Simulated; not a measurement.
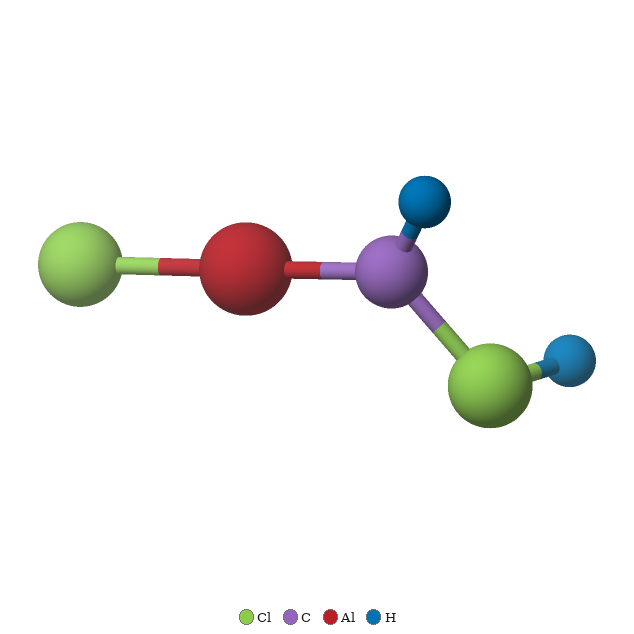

Simulated data, not a measurement (program: the program).

The picture shows a molecular structure as a ball-and-stick model.

State: charge +1, singlet.

Description:

It has 6 atoms: 1 carbon, 2 hydrogen, 1 aluminium and 2 chlorine (CH₂AlCl₂⁺). The point group is C1. Coordination: 1 Cl bent; 1 C trigonal planar; 1 Al linear.

Time and hardware: the run behind this (6 atoms in its input) took 26 s (wall time) on 2 threads of Arm Neoverse V1. The host was shared, and the program was a development build.
